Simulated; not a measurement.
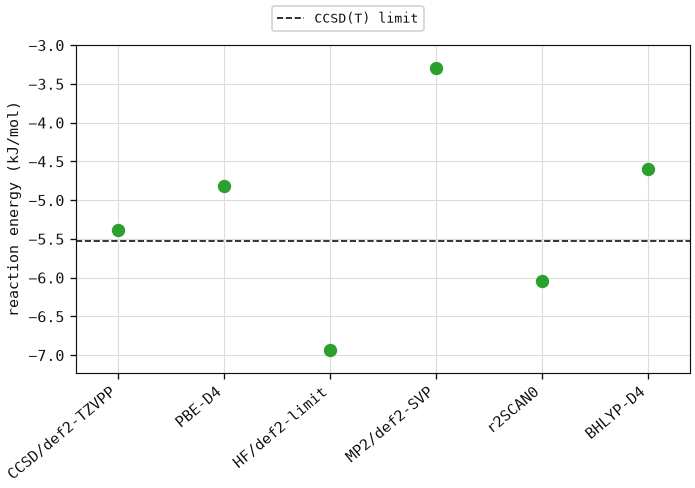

Electronic reaction energy of BSiNH₄S (SB1N[SiH2]1) + CH₆BN (CBN) → CH₆BNSi (CB1N[SiH2]1) + BNH₄S (NBS) (SMILES in brackets) at several levels (functionals in def2-TZVPP unless a basis is named), isolated molecules at PBE0-D4 triple-zeta geometries, minima by their frequencies, no zero-point or thermal terms. The line is frozen-core CCSD(T) at the basis limit (MP2 extrapolated from triple and quadruple zeta, plus CCSD(T) less MP2 in a smaller set). No dispersion term is added to r2SCAN0. The distance of CCSD/def2-TZVPP and MP2/def2-SVP to the limit includes basis error.

**What range do the values span, the line included?**

From −6.9 kJ/mol (HF/def2-limit) to −3.3 kJ/mol (MP2/def2-SVP).

**What do zero-point energy and temperature add?**

Zero-point change −0.5 kJ/mol; at 298.15 K and 1 bar the CCSD(T) limit plus thermal terms gives an enthalpy of reaction of −5.6 and a free energy of −7.2 kJ/mol (harmonic PBE0-D4 modes, ideal gas).
